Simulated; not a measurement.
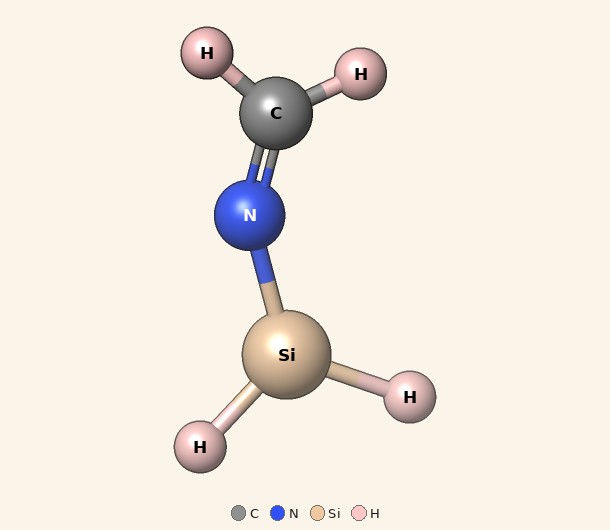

Simulated data, not a measurement (program: the program).

Orthographic view. Distant atoms are faded towards the background colour. Charge +1, singlet. Geometry: atoms displaced at random (about 0.07 Å) from a stationary point of GFN2-xTB.

> Give the standard InChI.

InChI=1S/CH4NSi/c1-2-3/h1,3H2/q+1

Run time: the CCSD(T)/def2-TZVPP run behind this (7 atoms in its input) took 40 s on 4 threads (processor not recorded). The program was a development build.
